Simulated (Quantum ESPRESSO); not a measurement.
# SrBr₂ and BaBr₂: how the bands change down the column

SrBr₂ and BaBr₂ in single layers of one structure, both computed with PBE in Quantum ESPRESSO. They differ in one element alone, Sr and Ba, which stand in one column of the periodic table. Each panel has its zero at its own valence-band top.

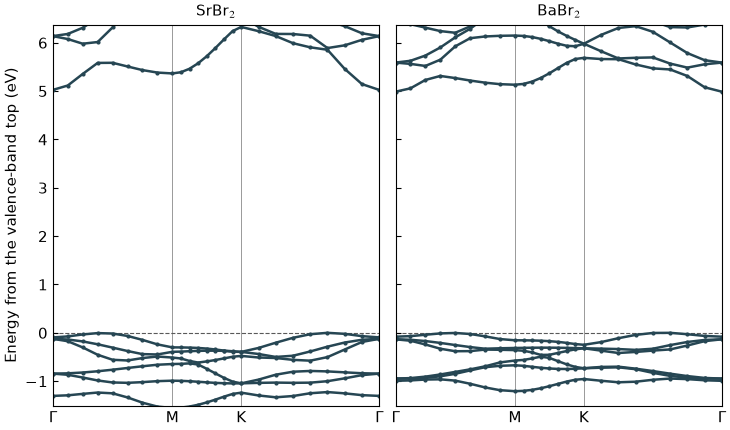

```
compound  a (Å)  gap on the path (eV)      kind                                     valence top  conduction bottom
   SrBr₂   4.60                  5.02  indirect  between Γ and K (about 38 % of the way from Γ)                  Γ
   BaBr₂   4.97                  4.99  indirect  between Γ and K (about 37 % of the way from Γ)                  Γ
```

From SrBr₂ to BaBr₂ the gap falls, from 5.02 to 4.99 eV. Both gaps are indirect on this path. Spin–orbit coupling is left out, which matters most for the heaviest of them.

Measured cost of this study's runs, whether or not they are used above (Quantum ESPRESSO's pw.x, PBE, 3 atoms, cutoff 76 Ry), all on 4 MPI ranks of Arm Neoverse V2, shared host:

| run | formula | k-mesh | wall time |
| --- | --- | --- | --- |
| SCF | SrBr2 | 9×9×1 | 39 s |
| bands at fixed density | SrBr2 | – | 25 s |
| SCF | BaBr2 | 9×9×1 | 45 s |
| bands at fixed density | BaBr2 | – | 32 s |

Each time is that of one step. Some steps read the files of earlier runs, which need not all be listed here.

[This study's Quantum ESPRESSO runs used version 7.5.]
